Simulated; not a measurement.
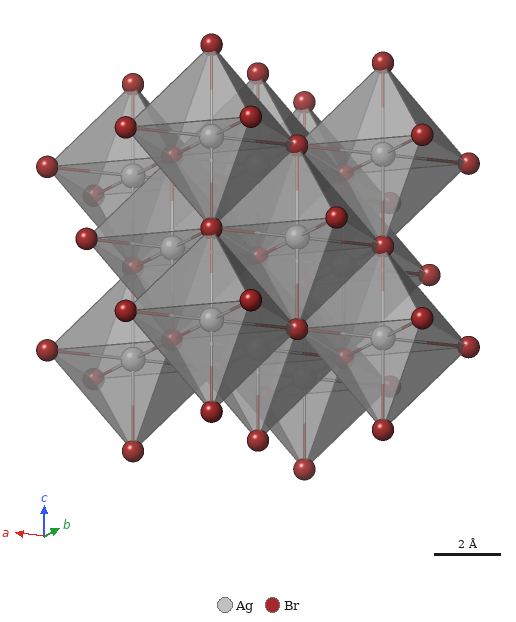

*The structure (polyhedral view of the cell 4 times as large as that of the calculation, set on its symmetry axes, seen at an oblique angle; polyhedra are completed across the faces of the cell).*

## AgBr: single-point calculation

- system: AgBr (2 atoms in the cell)
- method: DFT, HSE06, plane waves, PAW, no spin polarisation (unnamed code)

The structure was built on a prototype by a generator. The geometry comes from this level: r2SCAN.

**The input**
```yaml
crystal:
  lattice:
    - [0.0, 2.8927333264, 2.8927333264]
    - [2.8927333264, 0.0, 2.8927333264]
    - [2.8927333264, 2.8927333264, 0.0]
  atoms:
    - { symbol: Ag, position: [0.0, 0.0, 0.0] }
    - { symbol: Br, position: [0.5, 0.5, 0.5] }
kpoints:
  mp_grid: { grid: [4, 4, 4] }
  band_path:
    path:
      - [0.0, 0.0, 0.0]
      - [0.5, 0.0, 0.5]
      - [0.625, 0.25, 0.625]
      - [0.375, 0.375, 0.75]
      - [0.5, 0.5, 0.5]
      - [0.5, 0.25, 0.75]
      - [0.0, 0.0, 0.5]
    npoints: 1
hamiltonian:
  xc: hse06
scf:
  occupations: { method: fixed }
  n_extra_bands: 4
output:
  forces: true
  stress: true
  eigenvalues: true
```

Run on 4 threads of Arm Neoverse V1, 24 GiB of memory available, shared host.

Launch command:
```bash
dft run input.yaml --threads 4 --pin off --max-ram 5529MiB --backend cpu --events-out ev --progress --plain --runs-dir out
```

**Log**
```
Warning: output.stress: scf.convergence.dr2_threshold = 1e-7 eV (the SCF's general default) is looser than the 2e-10 eV advised for a printed stress (1e-10 eV for each atom of the cell: 2). What an SCF threshold leaves in a stress goes as its square root, and in the free energy as the threshold itself, and one threshold admits the most on a small cell: of the crystals measured, under no hybrid functional and no lock of the moments, on runs that ended without the residual-converged pass, on stresses that held no estimate of that error, the worst erred by over 100 MPa in a component at 1e-7 eV an atom and by under 5 at 1e-10. Set scf.convergence.dr2_threshold to 2e-10 eV or tighter. The threshold is an SCF's pass mark: one that does not reach it within its budget of iterations ends unconverged, or closes short of it on a stop that the run arms, and scf.convergence.dr2_threshold's page says what that costs each kind of run
Warning: output.stress: scf.exx.energy_threshold = 1e-6 eV is looser than the 2e-8 eV advised for a stress under a hybrid functional (1e-8 eV for each atom of the cell: 2). Every SCF of the exchange loop can meet its threshold on dr2 while the loop round them stops early: no threshold on dr2 bounds what that leaves in the stress. Set scf.exx.energy_threshold to 2e-8 eV or tighter. The threshold is the loop's pass mark: a loop that does not reach it within its budget of cycles ends unconverged, and scf.exx.energy_threshold's page has the law
scf.n_extra_bands = 4 over 13 filled bands (N_el = 26.0): the run solves 17 bands
Engine: dft, aarch64-unknown-linux-gnu
Pseudopotentials: kind: paw
Pseudopotential: Ag, paw, valence charge 19, recommended cutoff 420 eV (normal), Ag.paw
Pseudopotential: Br, paw, valence charge 7, recommended cutoff 420 eV (normal), Br.paw
Functional definition: HSE06
  parameter a = 0.25
  parameter omega = 0.11/bohr
  exchange = pbe_x - a*pbe_x_sr(omega) + a*exact_x_sr(omega)
  correlation = pbe_c
davidson cushion auto → on  (no smearing: the cushion is to keep the highest requested band from converging to the state above it; pin scf.eigensolver.cushion to override)
Crystal: 2 atoms, lattice volume = 48.412 Å³
Basis set: ecut = 420 eV, 941 PW (Γ), exchange–correlation on 60×60×60 points (8 copies of the dense FFT grid, shifted against one another)
Bands: 17, of which v1, the nominal top of the filled ones, is band 13 counted from 1 (12 counted from 0)
Symmetry: 48 space group operations
Space group: Fm-3m (ITA 225), of the structure as read, at distance tolerance 3.6e-5 Å
k-points: 8 of 64
Non-local potential: Ag, projectors of the file, l = 0: 3, l = 1: 2, l = 2: 2, l = 3: 1
Non-local potential: Br, projectors of the file, l = 0: 2, l = 1: 2, l = 2: 2
PAW form: soft (Blöchl's): semilocal exchange-correlation on the pseudo side does not see the compensation charge
PAW frozen core: Ag, regenerated for the run's functional, and the local potential with it (the file was generated under x = pbe(κ = 0.804, μ = 0.2195149727645171), c = pbe(β = 0.06672455060314922))
PAW frozen core: Br, regenerated for the run's functional, and the local potential with it (the file was generated under x = pbe(κ = 0.804, μ = 0.2195149727645171), c = pbe(β = 0.06672455060314922))
PAW one-centre angular grid: Ag, 590 points (default); XC on 96 Gauss nodes
PAW one-centre angular grid: Br, 110 points (default); XC on 64 Gauss nodes
Initial density: superposition of atomic densities (neutral atoms: chi_scale 0, normalization atom), corrected by the library's trained network
Initial wavefunctions: pseudopotential atomic-orbital guess
Functional: x = pbe(κ = 0.804, μ = 0.2195149727645171), c = pbe(β = 0.06672455060314922), warm-up for x = pbe(κ = 0.804, μ = 0.2195149727645171) + 0.25 (exact − pbe) at short range (hse, ω = 0.20786987370883472 Å⁻¹), c = pbe(β = 0.06672455060314922); HSE06 as pw.x's `hse` composes it (authors' and Libxc's form: `xc: wpbeh`)
SCF iter   1: F=—  HF=-10374.335276 eV  |F-HF|=—  |Δ(HF+E_count)|=         —  Δρ=1.37e-3  dr2=7.01e-4  ethr=1.77e-3  ⟨swp⟩=7.6  Hψ=606  notcnv=0
preconditioner: auto → none  [insulator: Δε(μ)=0.656 eV  Ē_g=10.482 eV  n_scr=14 (ndim 8)  ℏωp=22.6 eV  f_vac=0.025]
iter 2 solved again at ethr=2.22e-7 eV; its pass at ethr=2.70e-6 eV (dr2=5.78e-5 eV) is discarded
SCF iter   2: F=—  HF=-10374.335492 eV  |F-HF|=—  |Δ(HF+E_count)|=   2.17e-4  Δρ=4.02e-4  dr2=5.76e-5  ethr=2.22e-7  ⟨swp⟩=2.0  Hψ=774  notcnv=0
SCF iter   3: F=-10374.335500 eV  HF=-10374.335498 eV  |F-HF|=2.32e-6  |Δ(HF+E_count)|=   5.84e-6  Δρ=1.97e-4  dr2=1.18e-5  ethr=2.22e-7  ⟨swp⟩=3.0  Hψ=382  notcnv=0
SCF 1 stopped early in 3 iterations: F = -10374.335500 eV  dr2 = 1.18e-5
  greatest PAW one-centre occupation: 1.000 electrons in one spin orbital (limit 2), on the Ag atom at site 0 (counted from 0), in its partial waves of l = 0
Initial density: handed on by an earlier stage of this run
Initial wavefunctions: those handed on with the density
Functional: x = pbe(κ = 0.804, μ = 0.2195149727645171) + 0.25 (exact − pbe) at short range (hse, ω = 0.20786987370883472 Å⁻¹), c = pbe(β = 0.06672455060314922); HSE06 as pw.x's `hse` composes it (authors' and Libxc's form: `xc: wpbeh`)
Exchange kernel: α = 0.2500, screened, ω = 0.2079 Å⁻¹, Wigner–Seitz truncation, v(0) = 1029.8867 eV·Å³, q-mesh 4×4×4, nearest image of the exchange supercell L = 16.36 Å, pair-density grid 18×18×18, without the augmentation charges, whose exchange is taken in its separable form by FFT convolution over the k-point mesh (sized by the pseudopotential files, 24×24×24 at the most), smooth part of the exact exchange by density-matrix convolution
Frozen-core exchange: fock
SCF iter   1: F=—  HF=-10379.728306 eV  |F-HF|=—  |Δ(HF+E_count)|=         —  Δρ=9.09e-3  dr2=4.03e-2  ethr=4.55e-7  ⟨swp⟩=6.5  Hψ=688  notcnv=0
preconditioner: auto → none  [insulator: Δε(μ)=2.039 eV  Ē_g=12.419 eV  n_scr=14 (ndim 8)  ℏωp=22.6 eV  f_vac=0.025]
SCF iter   2: F=—  HF=-10379.717915 eV  |F-HF|=—  |Δ(HF+E_count)|=   1.04e-2  Δρ=3.67e-3  dr2=4.59e-3  ethr=4.55e-7  ⟨swp⟩=4.9  Hψ=554  notcnv=0
SCF iter   3: F=—  HF=-10379.724905 eV  |F-HF|=—  |Δ(HF+E_count)|=   6.99e-3  Δρ=2.08e-3  dr2=1.64e-3  ethr=4.55e-7  ⟨swp⟩=4.0  Hψ=522  notcnv=0
SCF iter   4: F=—  HF=-10379.724540 eV  |F-HF|=—  |Δ(HF+E_count)|=   3.66e-4  Δρ=7.69e-4  dr2=1.79e-4  ethr=4.55e-7  ⟨swp⟩=3.0  Hψ=411  notcnv=0
SCF iter   5: F=—  HF=-10379.724759 eV  |F-HF|=—  |Δ(HF+E_count)|=   2.19e-4  Δρ=3.50e-4  dr2=5.36e-5  ethr=4.55e-7  ⟨swp⟩=3.0  Hψ=371  notcnv=0
SCF iter   6: F=-10379.724743 eV  HF=-10379.724743 eV  |F-HF|=1.38e-7  |Δ(HF+E_count)|=   1.54e-5  Δρ=2.46e-5  dr2=1.77e-6  ethr=2.00e-7  ⟨swp⟩=3.0  Hψ=352  notcnv=0
SCF 2 stopped early in 6 iterations: F = -10379.724743 eV  dr2 = 1.77e-6
  greatest PAW one-centre occupation: 1.001 electrons in one spin orbital (limit 2), on the Ag atom at site 0 (counted from 0), in its partial waves of l = 1
hybrid outer 1: dexx = +9.807e-3 eV, tail = 2.13e-5 eV
Exchange kernel: α = 0.2500, screened, ω = 0.2079 Å⁻¹, Wigner–Seitz truncation, v(0) = 1029.8867 eV·Å³, q-mesh 4×4×4, nearest image of the exchange supercell L = 16.36 Å, pair-density grid 18×18×18, without the augmentation charges, whose exchange is taken in its separable form by FFT convolution over the k-point mesh (sized by the pseudopotential files, 24×24×24 at the most), smooth part of the exact exchange by density-matrix convolution
Frozen-core exchange: fock
SCF iter   1: F=—  HF=-10379.725021 eV  |F-HF|=—  |Δ(HF+E_count)|=         —  Δρ=5.20e-5  dr2=3.33e-7  ethr=4.10e-7  ⟨swp⟩=3.0  Hψ=380  notcnv=0
preconditioner: auto → none  [insulator: Δε(μ)=2.039 eV  Ē_g=12.335 eV  n_scr=14 (ndim 8)  ℏωp=22.6 eV  f_vac=0.029]
SCF iter   2: F=—  HF=-10379.725021 eV  |F-HF|=—  |Δ(HF+E_count)|=   1.04e-9  Δρ=1.57e-5  dr2=4.97e-8  ethr=1.25e-9  ⟨swp⟩=3.1  Hψ=385  notcnv=0
SCF iter   3: F=—  HF=-10379.725021 eV  |F-HF|=—  |Δ(HF+E_count)|=   1.69e-8  Δρ=3.61e-6  dr2=1.29e-8  ethr=1.56e-10  ⟨swp⟩=3.0  Hψ=370  notcnv=0
SCF iter   4: F=-10379.725021 eV  HF=-10379.725021 eV  |F-HF|=7.88e-10  |Δ(HF+E_count)|=   6.21e-8  Δρ=1.62e-6  dr2=1.30e-9  ethr=1.88e-11  ⟨swp⟩=3.9  Hψ=447  notcnv=0
SCF 3 converged in 4 iterations: F = -10379.725021 eV  dr2 = 1.30e-9
  Residual-converged pass: ⟨swp⟩=2.0  Hψ=244  notcnv=0  max |occ|·‖R‖ = 2.1e-6 eV (tolerance 2.4e-6 eV)  dr2=1.30e-9  dr2_onsite=8.04e-11  max |Δocc| = 0.0e0
```

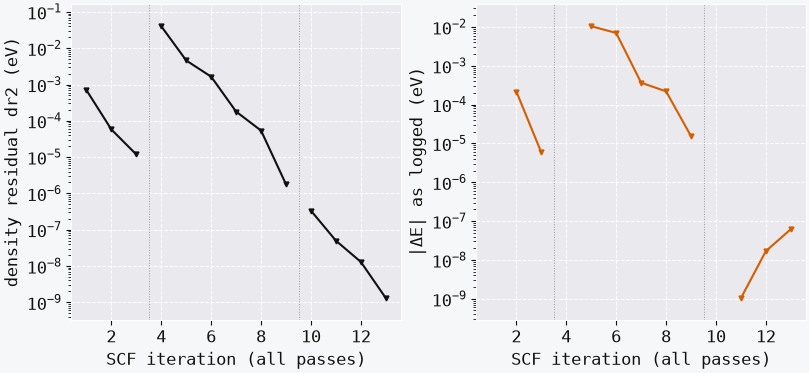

*Convergence of the self-consistent field: density residual dr2 and size of the energy change against the SCF iteration. The run starts with a semilocal functional; after that each stretch between dotted lines is one SCF of the hybrid functional between two exact rebuilds of the exchange operator by the outer loop. Early passes are stopped at a loose threshold.*

The passes take 3, 6 and 4 iterations.

```
hybrid outer 2: dexx = +2.703e-7 eV, tail = 1.77e-8 eV, Δε = 1.47e-3 eV (about 4.14e-5 eV left of the loop's levels)
NSCF: frozen V_eff on 7 k-points
hybrid SCF converged: 2 outer / 10 inner (+3 warm-up), last move |dexx| = 2.70e-7 eV, tail = 1.77e-8 eV
Stability not checked: this state was not tested for a lower state beside it, because the functional holds exact exchange (a hybrid, or Hartree-Fock), whose exchange loop this test does not read (fock_operator; see scf.lower_state_search)
Free energy (F): -10379.725021 eV
Frozen-core exchange: fock
Harris-Foulkes:  -10379.725021 eV  (|F-HF|=7.88e-10)
Internal energy: -10379.725021 eV  (E = F + TS)
E sigma→0 (E₀):  -10379.725021 eV
Fermi energy:    6.910175 eV
--- Per-component energies (eV) ---
  E_band       = -426.424998
  E_kinetic    = 662.617838
  E_local      = -3366.478620  (includes V_loc(G=0)·N_el)
  E_nonlocal   = 155.227855
  E_hartree    = 1475.846848
  E_xc         = -354.191848
  E_vxc        = -266.872311  (∫ρ·V_xc dr)
  E_exx        = -93.551482  (= α·E_x^exact, valence–valence)
  E_paw        = -6158.180452  (= ΣΔE_a)
  E_vpaw       = -375.510674  (= ΣTr[D̂ρ^β])
  E_aug_tail   = 0.000313  (compensation charges beyond the density's cutoff)
  E_ewald      = -2700.073409
  E_core_change = -0.942064  (= ΣΔE_core)
  E_smearing   = -0.000000  (= −TS)
  E_closure    = 0.000000  (closes the sum)
  Σ components = -10379.725021   (vs F -10379.725021, Δ=0.00e0)
--- Forces (eV/Å), atoms counted from 1 ---
  atom   1  Ag    -0.00000000     0.00000000     0.00000000
  atom   2  Br     0.00000000    -0.00000000    -0.00000000
  max |Σ_I F_I| component: 9.86e-32 eV/Å
--- Stress (GPa, compression-positive) ---
        1.134029       0.000000       0.000000
       -0.000000       1.134029      -0.000000
       -0.000000       0.000000       1.134029
  P = ⅓ Tr σ = 1.1340 GPa (11.340 kbar)
--- Band table (eV; the first three rows and the last of 8) ---
  k-point 0: bands = ["-87.3771", "-49.6143", "-49.6143", "-49.6143", "-9.0085", "3.6242", "3.6242", "3.6611", "3.6611", "3.6611", "5.1699", "5.1699", "5.1699", "8.9492", "18.2318", "18.2318", "18.2318"]
  k-point 1: bands = ["-87.3771", "-49.6150", "-49.6144", "-49.6144", "-8.7837", "2.7346", "2.8669", "2.8669", "3.7975", "3.7975", "4.3807", "6.1716", "6.1716", "11.1204", "15.5211", "16.6300", "16.6300"]
  k-point 2: bands = ["-87.3771", "-49.6157", "-49.6145", "-49.6145", "-8.5372", "1.6373", "2.4120", "2.4120", "3.9431", "3.9431", "4.4308", "6.9102", "6.9102", "11.9511", "15.1446", "15.1446", "15.1698"]
  k-point 7: bands = ["-87.3771", "-49.6150", "-49.6150", "-49.6148", "-8.4755", "2.5033", "2.9104", "2.9104", "4.0380", "4.0432", "4.3420", "4.3420", "5.3506", "12.1297", "15.5592", "15.9477", "15.9477"]
```

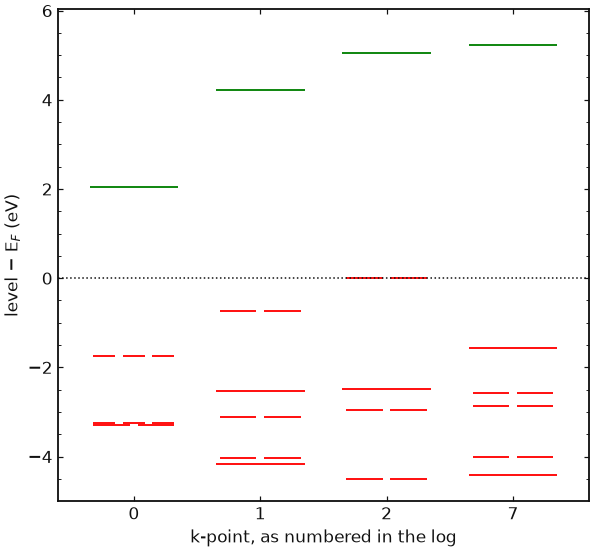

*Kohn–Sham levels near the Fermi level (dotted) at the few k-points that the log prints; levels within 0.02 eV of each other stand side by side.*

Among these points the highest filled and lowest empty levels are 2.04 eV apart, which is the gap on the mesh.

**Key numbers**

| quantity | value |
| --- | --- |
| outcome | converged |
| space group (tolerance 0.01 Å) | Fm-3m (225) |
| electrons treated | 26 |
| free energy | −10379.7250 eV |
| Fermi energy | 6.910 eV |
| gap on the k-point mesh | 2.04 eV |
| pressure | 1.13 GPa |
| largest force (length of the vector) | under 0.001 eV/Å |
| wall time | 10 s (CPU time 36 s) |
| peak memory | 0.65 GiB |

**Remarks**

The program warns: the exchange loop's threshold is looser than advised for the stress; the SCF threshold is looser than advised for the printed stress.
